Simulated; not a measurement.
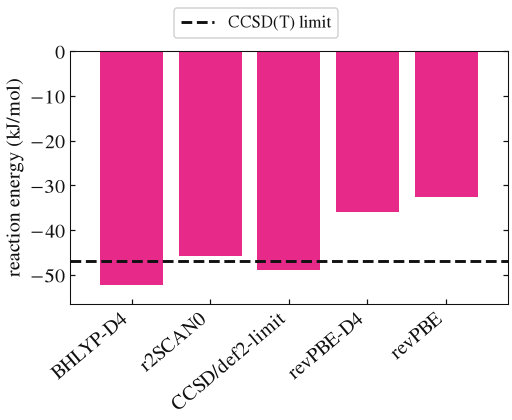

Electronic reaction energy of CH₃BClFO (COB(F)Cl) + CH₄O (CO) → C₂H₆BFO₂ (COB(F)OC) + HCl (Cl) (SMILES in brackets) at several levels (functionals in def2-TZVPP unless a basis is named), isolated molecules at PBE0-D4 triple-zeta geometries, minima by their frequencies, no zero-point or thermal terms. The line is frozen-core CCSD(T) at the basis limit (MP2 extrapolated from triple and quadruple zeta, plus CCSD(T) less MP2 in a smaller set). No dispersion term is added to r2SCAN0 and revPBE.

Question: Which level comes closest to the line (CCSD(T) limit), and which misses most?

Answer: Closest r2SCAN0 (−45.7 kJ/mol), against −46.8 kJ/mol; farthest revPBE (−32.5 kJ/mol).

Question: What range do the values span, the line included?

Answer: From −52.4 kJ/mol (BHLYP-D4) to −32.5 kJ/mol (revPBE).

Known limits of this run: one conformer of each flexible molecule.
